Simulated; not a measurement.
# B on Pb(110): change of the work function, part 2 of 6

Wanted: Δφ(θ) for B/Pb(110), starting from the hollow site.

Plane-wave DFT, PBE, built-in PAW (the session's first sound run).

So far, work function, upper face (eV): step 2 (the clean slab) 3.70.

## 3. Adsorbate added, k-mesh 2×3×1, coverage 0.111 ML

System of this step: BPb45 (B/Pb(110)). The cell holds 46 atoms: 45 Pb and 1 B. Cell: a = 14.850 Å, b = 10.501 Å, c = 25.438 Å, α = 90.0°, β = 90.0°, γ = 90.0°. Vacuum lies along c.

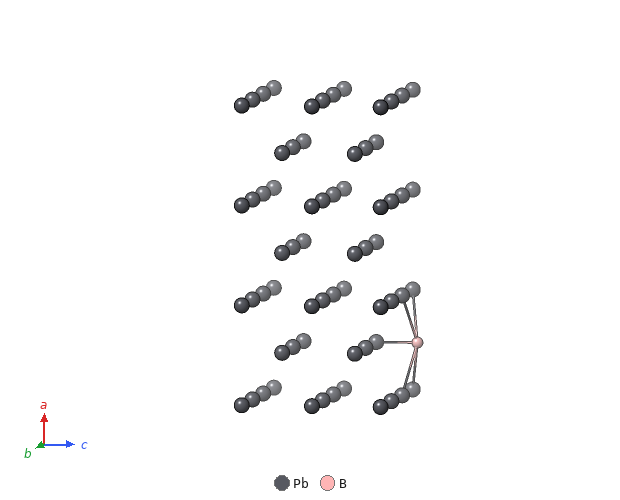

The cell of this step (lead dark grey, boron pink). Bonds to atoms that aren't drawn are left out. Some periodic images of atoms are drawn too.

The clean slab as it ended is repeated in the plane and the adsorbate is set on one face; the cell's size fixes the coverage, and the k-mesh shrinks with it to keep the sampling density about even. Adsorbate and upper layers relax, since the dipole depends on the height.

File input.yaml:

```yaml
crystal:
  lattice:
    - [14.85, 0.0, 0.0]
    - [0.0, 10.5005357007, 0.0]
    - [0.0, 0.0, 25.4378077473]
  atoms:
    - { symbol: Pb, position: [0.0, 0.0, 0.3538040734] }
    - { symbol: Pb, position: [0.1666666667, 0.1666666667, 0.4226028199] }
    - { symbol: Pb, position: [0.0, 0.0, 0.4915830427] }
    - { symbol: Pb, position: [0.1666666667, 0.1666666667, 0.5653156921] }
    - { symbol: Pb, position: [0.0, 0.0, 0.6265401447] }
    - { symbol: Pb, position: [0.0, 0.3333333333, 0.3538040734] }
    - { symbol: Pb, position: [0.1666666667, 0.5, 0.4226028199] }
    - { symbol: Pb, position: [0.0, 0.3333333333, 0.4915830427] }
    - { symbol: Pb, position: [0.1666666667, 0.5, 0.5653156921] }
    - { symbol: Pb, position: [0.0, 0.3333333333, 0.6265401447] }
    - { symbol: Pb, position: [0.0, 0.6666666667, 0.3538040734] }
    - { symbol: Pb, position: [0.1666666667, 0.8333333333, 0.4226028199] }
    - { symbol: Pb, position: [0.0, 0.6666666667, 0.4915830427] }
    - { symbol: Pb, position: [0.1666666667, 0.8333333333, 0.5653156921] }
    - { symbol: Pb, position: [0.0, 0.6666666667, 0.6265401447] }
    - { symbol: Pb, position: [0.3333333333, 0.0, 0.3538040734] }
    - { symbol: Pb, position: [0.5, 0.1666666667, 0.4226028199] }
    - { symbol: Pb, position: [0.3333333333, 0.0, 0.4915830427] }
    - { symbol: Pb, position: [0.5, 0.1666666667, 0.5653156921] }
    - { symbol: Pb, position: [0.3333333333, 0.0, 0.6265401447] }
    - { symbol: Pb, position: [0.3333333333, 0.3333333333, 0.3538040734] }
    - { symbol: Pb, position: [0.5, 0.5, 0.4226028199] }
    - { symbol: Pb, position: [0.3333333333, 0.3333333333, 0.4915830427] }
    - { symbol: Pb, position: [0.5, 0.5, 0.5653156921] }
    - { symbol: Pb, position: [0.3333333333, 0.3333333333, 0.6265401447] }
    - { symbol: Pb, position: [0.3333333333, 0.6666666667, 0.3538040734] }
    - { symbol: Pb, position: [0.5, 0.8333333333, 0.4226028199] }
    - { symbol: Pb, position: [0.3333333333, 0.6666666667, 0.4915830427] }
    - { symbol: Pb, position: [0.5, 0.8333333333, 0.5653156921] }
    - { symbol: Pb, position: [0.3333333333, 0.6666666667, 0.6265401447] }
    - { symbol: Pb, position: [0.6666666667, 0.0, 0.3538040734] }
    - { symbol: Pb, position: [0.8333333333, 0.1666666667, 0.4226028199] }
    - { symbol: Pb, position: [0.6666666667, 0.0, 0.4915830427] }
    - { symbol: Pb, position: [0.8333333333, 0.1666666667, 0.5653156921] }
    - { symbol: Pb, position: [0.6666666667, 0.0, 0.6265401447] }
    - { symbol: Pb, position: [0.6666666667, 0.3333333333, 0.3538040734] }
    - { symbol: Pb, position: [0.8333333333, 0.5, 0.4226028199] }
    - { symbol: Pb, position: [0.6666666667, 0.3333333333, 0.4915830427] }
    - { symbol: Pb, position: [0.8333333333, 0.5, 0.5653156921] }
    - { symbol: Pb, position: [0.6666666667, 0.3333333333, 0.6265401447] }
    - { symbol: Pb, position: [0.6666666667, 0.6666666667, 0.3538040734] }
    - { symbol: Pb, position: [0.8333333333, 0.8333333333, 0.4226028199] }
    - { symbol: Pb, position: [0.6666666667, 0.6666666667, 0.4915830427] }
    - { symbol: Pb, position: [0.8333333333, 0.8333333333, 0.5653156921] }
    - { symbol: Pb, position: [0.6666666667, 0.6666666667, 0.6265401447] }
    - { symbol: B, position: [0.1666666667, 0.1666666667, 0.6461959266] }
kpoints:
  mp_grid: { grid: [2, 3, 1] }
hamiltonian:
  xc: pbe
scf:
  occupations: { method: fermi_dirac, width: 0.1 }
  convergence: { dr2_threshold: 1.0e-08 }
efield:
  axis: 3
  dipole_correction: true
  ramp_position: 0.97
  ramp_width: 0.06
relax:
  f_tol: 0.02
  max_steps: 60
  constraints:
    - { sites: [0, 1, 5, 6, 10, 11, 15, 16, 20, 21, 25, 26, 30, 31, 35, 36, 40, 41] }
output:
  bader: true
  write_potential: true
  write_density: true
  volumetric_format: npy
```

Run with:

```sh
$ dft run input.yaml --threads 4 --pin off --max-ram 12288MiB --backend cpu --events-out ev --progress --plain --runs-dir out
```

Numbers of over 12 decimals in the logs are rounded to 6 here.

Log:

```text
[...]
Crystal: 46 atoms, lattice volume = 3966.593 Å³
Basis set: ecut = 420 eV, 77583 PW (Γ), exchange–correlation on 200×144×360 points (8 copies of the dense FFT grid, shifted against one another)
Bands: 380, of which v1, the nominal top of the filled ones, is band 317 counted from 1 (316 counted from 0)
Symmetry: 4 space group operations
[...]
k-points: 4 of 6
[...]
SCF iter   1: F=—  HF=-535933.586640 eV  |F-HF|=—  |Δ(HF+E_count)|=         —  Δρ=1.06e-3  dr2=2.89e-1  ethr=1.77e-3  p=-0.154 e·Å  D=-7.04e-3 V/Å  ΔV_dip=0.18 eV  dr2_dipole=3.53e-2  V_vac-E_F(+/−)=3.77/3.59 eV  ⟨swp⟩=9.0  Hψ=7075  notcnv=0  defer=6
[...]
SCF iter   9: F=-535933.590680 eV  HF=-535933.590680 eV  |F-HF|=2.33e-9  |Δ(HF+E_count)|=   2.61e-8  Δρ=1.37e-7  dr2=1.41e-9  ethr=1.58e-12  p=-0.170 e·Å  D=-7.76e-3 V/Å  ΔV_dip=0.20 eV  dr2_dipole=2.96e-12  V_vac-E_F(+/−)=3.85/3.65 eV  ⟨swp⟩=11.0  Hψ=10183  notcnv=0
SCF 1 converged in 9 iterations: F = -535933.590680 eV  dr2 = 1.41e-9
[...]
relax step   1: F+E_penalty+E_count = -535933.59067984 eV  Δ(F+E_penalty+E_count) = +0.000e0 eV  max|allowed force component| = 4.145e0 eV/Å  Δτ_max = 0.0000 Å  (9 SCF iters, accepted)
[...]
SCF iter   8: F=-535934.295007 eV  HF=-535934.295007 eV  |F-HF|=2.37e-8  |Δ(HF+E_count)|=   6.65e-8  Δρ=3.06e-7  dr2=6.81e-9  ethr=1.58e-12  p=-0.151 e·Å  D=-6.88e-3 V/Å  ΔV_dip=0.18 eV  dr2_dipole=1.18e-11  V_vac-E_F(+/−)=3.83/3.65 eV  ⟨swp⟩=11.0  Hψ=11468  notcnv=0
SCF 2 converged in 8 iterations: F = -535934.295007 eV  dr2 = 6.81e-9
relax step   2: F+E_penalty+E_count = -535934.29500700 eV  Δ(F+E_penalty+E_count) = -7.043e-1 eV  max|allowed force component| = 1.437e0 eV/Å  Δτ_max = 0.1945 Å  (8 SCF iters, accepted)
SCF iter   1: F=—  HF=-535934.740344 eV  |F-HF|=—  |Δ(HF+E_count)|=         —  Δρ=1.39e-3  dr2=1.87e-1  ethr=6.36e-4  p=-0.151 e·Å  D=-6.88e-3 V/Å  ΔV_dip=0.18 eV  dr2_dipole=6.51e-4  V_vac-E_F(+/−)=3.82/3.65 eV  ⟨swp⟩=6.8  Hψ=5027  notcnv=0  defer=15
[...]
SCF iter   8: F=-535934.714271 eV  HF=-535934.714271 eV  |F-HF|=5.10e-8  |Δ(HF+E_count)|=   3.97e-8  Δρ=3.29e-7  dr2=5.19e-9  ethr=1.58e-12  p=-0.121 e·Å  D=-5.52e-3 V/Å  ΔV_dip=0.14 eV  dr2_dipole=8.44e-13  V_vac-E_F(+/−)=3.79/3.65 eV  ⟨swp⟩=11.0  Hψ=11435  notcnv=0
SCF 3 converged in 8 iterations: F = -535934.714271 eV  dr2 = 5.19e-9
[...]
relax step   3: F+E_penalty+E_count = -535934.71427132 eV  Δ(F+E_penalty+E_count) = -4.193e-1 eV  max|allowed force component| = 9.363e-1 eV/Å  Δτ_max = 0.2000 Å  (8 SCF iters, accepted)
[...]
relax step   4: F+E_penalty+E_count = -535934.98557527 eV  Δ(F+E_penalty+E_count) = -2.713e-1 eV  max|allowed force component| = 2.191e-1 eV/Å  Δτ_max = 0.1949 Å  (8 SCF iters, accepted)
[...]
relax step   5: F+E_penalty+E_count = -535935.07610315 eV  Δ(F+E_penalty+E_count) = -9.053e-2 eV  max|allowed force component| = 2.236e-1 eV/Å  Δτ_max = 0.1930 Å  (9 SCF iters, accepted)
[...]
relax step   6: F+E_penalty+E_count = -535935.13056505 eV  Δ(F+E_penalty+E_count) = -5.446e-2 eV  max|allowed force component| = 1.047e-1 eV/Å  Δτ_max = 0.1891 Å  (8 SCF iters, accepted)
[...]
relax step   7: F+E_penalty+E_count = -535935.13738663 eV  Δ(F+E_penalty+E_count) = -6.822e-3 eV  max|allowed force component| = 9.547e-2 eV/Å  Δτ_max = 0.1303 Å  (8 SCF iters, accepted)
SCF iter   1: F=—  HF=-535935.143337 eV  |F-HF|=—  |Δ(HF+E_count)|=         —  Δρ=1.90e-4  dr2=4.94e-3  ethr=9.02e-6  p=-0.074 e·Å  D=-3.37e-3 V/Å  ΔV_dip=0.09 eV  dr2_dipole=4.64e-4  V_vac-E_F(+/−)=3.74/3.65 eV  ⟨swp⟩=3.8  Hψ=3633  notcnv=0  defer=29
[...]
SCF iter   7: F=-535935.141976 eV  HF=-535935.141976 eV  |F-HF|=5.12e-9  |Δ(HF+E_count)|=   3.10e-8  Δρ=2.01e-7  dr2=2.80e-9  ethr=1.58e-12  p=-0.074 e·Å  D=-3.39e-3 V/Å  ΔV_dip=0.09 eV  dr2_dipole=4.64e-11  V_vac-E_F(+/−)=3.74/3.65 eV  ⟨swp⟩=9.5  Hψ=10086  notcnv=0
SCF 8 converged in 7 iterations: F = -535935.141976 eV  dr2 = 2.80e-9
relax step   8: F+E_penalty+E_count = -535935.14197568 eV  Δ(F+E_penalty+E_count) = -4.589e-3 eV  max|allowed force component| = 1.499e-2 eV/Å  Δτ_max = 0.0202 Å  (7 SCF iters, accepted)
NSCF: frozen V_eff on 4 k-points
[...]
SCF converged after 7 iterations
Free energy (F): -535935.141976 eV
[...]
Internal energy: -535934.231973 eV  (E = F + TS)
E sigma→0 (E₀):  -535934.686974 eV
Entropy (-TS):   -0.910003 eV (-19.783 meV/atom)
Fermi energy:    1.378807 eV
Dipole field:    D = -0.003392 V/Å  (p = -0.074365 e·Å, saw-weighted, corrected)
Work function:   Φ+ = 3.7398 eV   Φ− = 3.6535 eV
[...]
--- Forces (eV/Å), atoms counted from 1 ---
  atom   1  Pb     0.04576267    -0.03197557     0.26079532
  atom   2  Pb    -0.00000000     0.00000000    -0.49944039
  atom   3  Pb    -0.00343806    -0.00184392     0.00361497
  atom   4  Pb    -0.00000000     0.00000000    -0.00318832
  atom   5  Pb    -0.01499375    -0.00760987     0.00475213
  atom   6  Pb     0.04576267     0.03197557     0.26079532
  atom   7  Pb    -0.00000000    -0.06657536    -0.24965198
  atom   8  Pb    -0.00343806     0.00184392     0.00361497
  atom   9  Pb    -0.00000000     0.00443887    -0.01072219
  atom  10  Pb    -0.01499375     0.00760987     0.00475213
  atom  11  Pb     0.03464998     0.00000000     0.15818905
  atom  12  Pb    -0.00000000     0.06657536    -0.24965198
  atom  13  Pb    -0.00000883     0.00000000    -0.00020694
  atom  14  Pb    -0.00000000    -0.00443887    -0.01072219
  atom  15  Pb    -0.00092886     0.00000000    -0.00103838
  atom  16  Pb    -0.04576267    -0.03197557     0.26079532
  atom  17  Pb     0.02647432     0.00000000    -0.17357613
  atom  18  Pb     0.00343806    -0.00184392     0.00361497
  atom  19  Pb     0.00328382     0.00000000    -0.00704494
  atom  20  Pb     0.01499375    -0.00760987     0.00475213
  atom  21  Pb    -0.04576267     0.03197557     0.26079532
  atom  22  Pb     0.08974214    -0.00781883    -0.23800638
  atom  23  Pb     0.00343806     0.00184392     0.00361497
  atom  24  Pb    -0.00091633    -0.00423081    -0.00016525
  atom  25  Pb     0.01499375     0.00760987     0.00475213
  atom  26  Pb    -0.03464998     0.00000000     0.15818905
  atom  27  Pb     0.08974214     0.00781883    -0.23800638
  atom  28  Pb     0.00000883     0.00000000    -0.00020694
  atom  29  Pb    -0.00091633     0.00423081    -0.00016525
  atom  30  Pb     0.00092886     0.00000000    -0.00103838
  atom  31  Pb     0.00000000    -0.01923654     0.31389520
  atom  32  Pb    -0.02647432     0.00000000    -0.17357613
  atom  33  Pb     0.00000000     0.00078851     0.00100909
  atom  34  Pb    -0.00328382     0.00000000    -0.00704494
  atom  35  Pb    -0.00000000    -0.00342025    -0.00175860
  atom  36  Pb     0.00000000     0.01923654     0.31389520
  atom  37  Pb    -0.08974214    -0.00781883    -0.23800638
  atom  38  Pb     0.00000000    -0.00078851     0.00100909
  atom  39  Pb     0.00091633    -0.00423081    -0.00016525
  atom  40  Pb    -0.00000000     0.00342025    -0.00175860
  atom  41  Pb     0.00000000     0.00000000     0.30166655
  atom  42  Pb    -0.08974214     0.00781883    -0.23800638
  atom  43  Pb     0.00000000     0.00000000     0.00387164
  atom  44  Pb     0.00091633     0.00423081    -0.00016525
  atom  45  Pb     0.00000000     0.00000000     0.00000481
  atom  46  B      0.00000000     0.00000000     0.01494885
  max |Σ_I F_I| component: 1.46e-5 eV/Å
--- Band table (eV) ---
  k-point 0: bands = [... 313 lower, 0.9369, 1.0752, 1.0953, 1.1154, 1.1962, 1.3918, 1.4241, 1.4579, ... 59 higher]
  k-point 1: bands = [... 313 lower, 1.2524, 1.2874, 1.3834, 1.3919, 1.5874, 1.6006, 1.7088, 1.8176, ... 59 higher]
  k-point 2: bands = [... 313 lower, 1.2227, 1.2291, 1.2524, 1.3359, 1.3904, 1.4590, 1.4796, 1.5406, ... 59 higher]
  k-point 3: bands = [... 313 lower, 1.1679, 1.2798, 1.3603, 1.5027, 1.5762, 1.6657, 1.6686, 1.7479, ... 59 higher]
--- Relaxed structure (8 steps of the walk, 8 accepted, 0 SCFs on fresh bases) ---
  F+E_penalty+E_count = -535935.14197568 eV   max|allowed force component| = 1.499e-2 eV/Å
  atoms:
    - { symbol: Pb, position: [1.666665959832375e-11, 1.666665959832375e-11, 0.353804] }
    - { symbol: Pb, position: [0.166667, 0.166667, 0.422603] }
    - { symbol: Pb, position: [-0.00444256, -0.000359443, 0.491966] }
    - { symbol: Pb, position: [0.166667, 0.166667, 0.556370] }
    - { symbol: Pb, position: [0.042300, 0.010042, 0.647798] }
    - { symbol: Pb, position: [1.666665959832375e-11, 0.333333, 0.353804] }
    - { symbol: Pb, position: [0.166667, 0.500000, 0.422603] }
    - { symbol: Pb, position: [-0.00444256, 0.333693, 0.491966] }
    - { symbol: Pb, position: [0.166667, 0.502423, 0.562135] }
    - { symbol: Pb, position: [0.042300, 0.323291, 0.647798] }
    - { symbol: Pb, position: [1.666665959832375e-11, 0.666667, 0.353804] }
    - { symbol: Pb, position: [0.166667, 0.833333, 0.422603] }
    - { symbol: Pb, position: [-0.00408183, 0.666667, 0.492015] }
    - { symbol: Pb, position: [0.166667, 0.830910, 0.562135] }
    - { symbol: Pb, position: [0.0042971, 0.666667, 0.624474] }
    - { symbol: Pb, position: [0.333333, 1.666665959832375e-11, 0.353804] }
    - { symbol: Pb, position: [0.500000, 0.166667, 0.422603] }
    - { symbol: Pb, position: [0.337776, -0.000359443, 0.491966] }
    - { symbol: Pb, position: [0.490263, 0.166667, 0.572279] }
    - { symbol: Pb, position: [0.291033, 0.010042, 0.647798] }
    - { symbol: Pb, position: [0.333333, 0.333333, 0.353804] }
    - { symbol: Pb, position: [0.500000, 0.500000, 0.422603] }
    - { symbol: Pb, position: [0.337776, 0.333693, 0.491966] }
    - { symbol: Pb, position: [0.501335, 0.498438, 0.564967] }
    - { symbol: Pb, position: [0.291033, 0.323291, 0.647798] }
    - { symbol: Pb, position: [0.333333, 0.666667, 0.353804] }
    - { symbol: Pb, position: [0.500000, 0.833333, 0.422603] }
    - { symbol: Pb, position: [0.337415, 0.666667, 0.492015] }
    - { symbol: Pb, position: [0.501335, 0.834895, 0.564967] }
    - { symbol: Pb, position: [0.329036, 0.666667, 0.624474] }
    - { symbol: Pb, position: [0.666667, 1.666665959832375e-11, 0.353804] }
    - { symbol: Pb, position: [0.833333, 0.166667, 0.422603] }
    - { symbol: Pb, position: [0.666667, 0.00290452, 0.494727] }
    - { symbol: Pb, position: [0.843070, 0.166667, 0.572279] }
    - { symbol: Pb, position: [0.666667, 0.00473469, 0.627558] }
    - { symbol: Pb, position: [0.666667, 0.333333, 0.353804] }
    - { symbol: Pb, position: [0.833333, 0.500000, 0.422603] }
    - { symbol: Pb, position: [0.666667, 0.330429, 0.494727] }
    - { symbol: Pb, position: [0.831999, 0.498438, 0.564967] }
    - { symbol: Pb, position: [0.666667, 0.328599, 0.627558] }
    - { symbol: Pb, position: [0.666667, 0.666667, 0.353804] }
    - { symbol: Pb, position: [0.833333, 0.833333, 0.422603] }
    - { symbol: Pb, position: [0.666667, 0.666667, 0.494617] }
    - { symbol: Pb, position: [0.831999, 0.834895, 0.564967] }
    - { symbol: Pb, position: [0.666667, 0.666667, 0.627106] }
    - { symbol: B, position: [0.166667, 0.166667, 0.661441] }
--- Bader charges: 46 sites ---
  site symbol  charge [e]  shift [e]
     0     Pb      0.0182     0.0000
     1     Pb     -0.0213     0.0000
     2     Pb      0.0380     0.0000
     3     Pb      0.0003     0.0000
     4     Pb      0.1780     0.0000
     5     Pb      0.0182     0.0000
     6     Pb     -0.0392     0.0000
     7     Pb      0.0380     0.0000
     8     Pb     -0.0640     0.0000
     9     Pb      0.1780     0.0000
    10     Pb      0.0353     0.0000
    11     Pb     -0.0392     0.0000
    12     Pb      0.0145     0.0000
    13     Pb     -0.0640     0.0000
    14     Pb      0.0469     0.0000
    15     Pb      0.0182     0.0000
    16     Pb     -0.0494     0.0000
    17     Pb      0.0380     0.0000
    18     Pb      0.0020     0.0000
    19     Pb      0.1780     0.0000
    20     Pb      0.0182     0.0000
    21     Pb     -0.0509     0.0000
    22     Pb      0.0380     0.0000
    23     Pb     -0.0104     0.0000
    24     Pb      0.1780     0.0000
    25     Pb      0.0353     0.0000
    26     Pb     -0.0508     0.0000
    27     Pb      0.0145     0.0000
    28     Pb     -0.0104     0.0000
    29     Pb      0.0469     0.0000
    30     Pb      0.0433     0.0000
    31     Pb     -0.0494     0.0000
    32     Pb      0.0022     0.0000
    33     Pb      0.0020     0.0000
    34     Pb     -0.0058     0.0000
    35     Pb      0.0433     0.0000
    36     Pb     -0.0508     0.0000
    37     Pb      0.0022     0.0000
    38     Pb     -0.0104     0.0000
    39     Pb     -0.0058     0.0000
    40     Pb      0.0682     0.0000
    41     Pb     -0.0509     0.0000
    42     Pb     -0.0032     0.0000
    43     Pb     -0.0104     0.0000
    44     Pb      0.0208     0.0000
    45      B     -0.7287     0.0000
  estimated error of the sums over rays = 4.3e-4 e
```

Elapsed: 45 min, on 4 threads of Arm Neoverse V1, shared host; peak memory 8.6 GiB; 3 h of CPU time.

Relaxation path:

```csv
step,energy less that of the first step (eV),largest force component (eV/Å)
1,0.0000,4.1446
2,-0.7043,1.4367
3,-1.1236,0.9363
4,-1.3949,0.2191
5,-1.4854,0.2236
6,-1.5399,0.1047
7,-1.5467,0.0955
8,-1.5513,0.0150
```

Forces are held to the 4 operations that the run works with; a distortion that breaks them can't arise in this run.

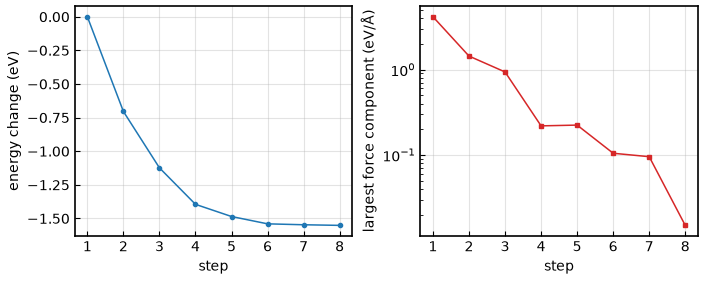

Energy and largest force along the relaxation.

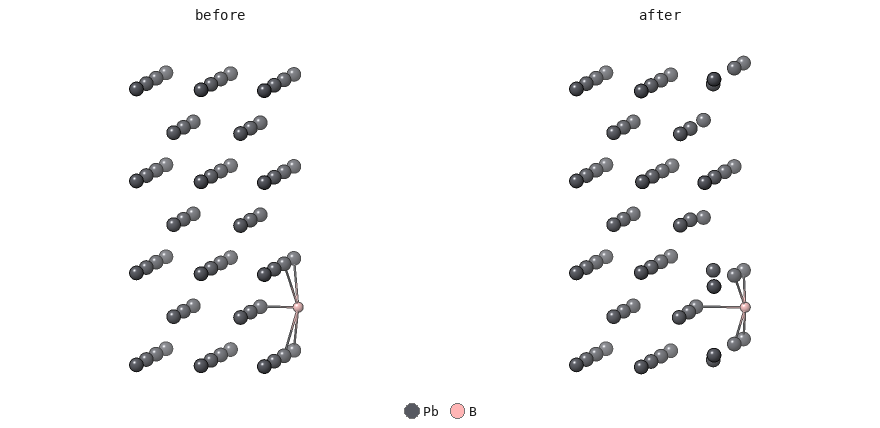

The structure before and after the relaxation, drawn at the same scale. Bonds to atoms that aren't drawn are left out.

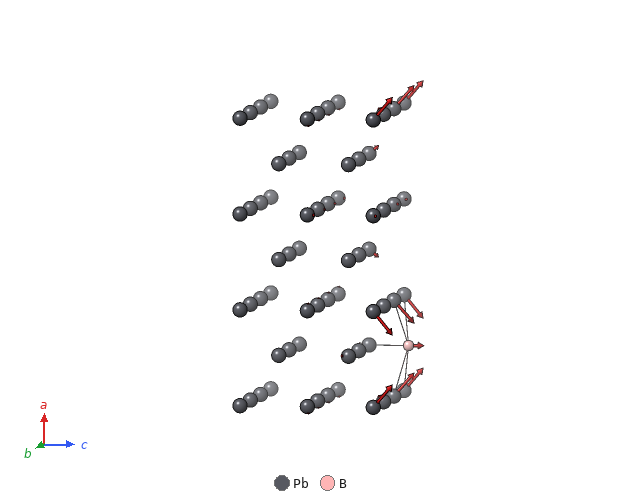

Displacements in the relaxation, exaggerated; the longest in the cell stands for 0.84 Å. Bonds to atoms that aren't drawn are left out. Some periodic images of atoms are drawn too.

The atoms that moved most (Å):

```csv
atom,dx,dy,dz,length
Pb25,-0.628,-0.105,0.541,0.836
Pb20,-0.628,0.105,0.541,0.836
Pb10,0.628,-0.105,0.541,0.836
Pb5,0.628,0.105,0.541,0.836
B46,0.000,0.000,0.388,0.388
Pb19,-0.145,0.000,0.177,0.229
Pb34,0.145,0.000,0.177,0.229
Pb4,0.000,0.000,-0.228,0.228
```

This step gave:

| Item | Value |
| --- | --- |
| energy at zero smearing | -535934.6870 eV |
| work function, upper face | 3.740 eV |
| work function, lower face | 3.654 eV |
| dipole along the normal | -0.07436 e·Å |
| step between the vacuum levels | 0.08630 eV |

Running mean over 1.75 Å of the planar mean; the ramp of the sawtooth is left out. The electron's electrostatic potential energy less the Fermi level by z:

```csv
z (Å),electron's electrostatic potential energy less the Fermi level (eV)
4,3.65
6,3.61
8,-0.323
10,-5.44
12,-5.32
14,-5.11
16,-4.74
18,2.76
20,3.73
22,3.74
```

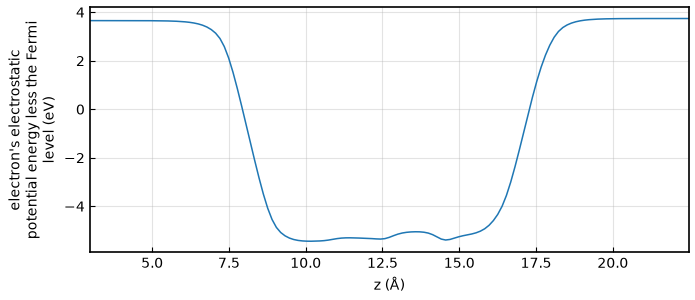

Electron's electrostatic potential energy less the Fermi level, plotted against z.

The relaxation took 8 steps and lowered the energy by 1.6 eV; the largest force on the free atoms ends at 0.015 eV/Å.

The covered face has 3.74 eV, +0.04 eV against the clean one; the bare back face has moved by -0.02 eV, a measure of how thin the slab is.

[end of part 2 of 6]

[Logs are printed without paths, hosts, clocks, repeated set-up lines and the standing remarks that a program may print on its own settings, such as how far it seeks lower states.]

[Hosts, paths, dates, database ids (printed as entryN), source tags and the programs' standing remarks are cut or masked in the printed files.]

[Maps of the electrostatic potential energy from the program leave out the sawtooth potential of an applied field or a dipole correction, so their vacuum need not be flat; planar profiles and work functions include it.]
